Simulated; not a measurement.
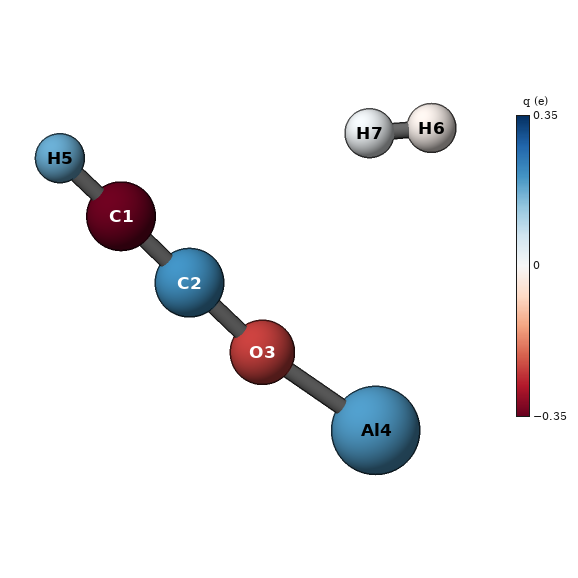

Atoms are coloured by their Mulliken charges. Computed geometry: PBE0-D4/def2-TZVP optimisation. No frequency run is at hand to confirm it as a minimum. Method: RKS PBE0-D4/def2-TZVP.

Q: Which atom carries the highest charge (most positive or least negative)?

A: C2 (0.21 e).

Q: And the lowest?

A: C1 (−0.34 e).

List the Mulliken charges.

```
atom  value (e)
  C1      −0.34
  C2       0.21
  O3      −0.24
 Al4       0.20
  H5       0.18
  H6      −0.02
  H7       0.02
```

Mulliken values depend strongly on the basis set and can even reverse the polarity of a bond.

Cost: the PBE0-D4/def2-TZVP run behind this (7 atoms in its input) needed 37 s of wall time on 2 threads of Arm Neoverse V1. The host was shared, and the program was a development build.
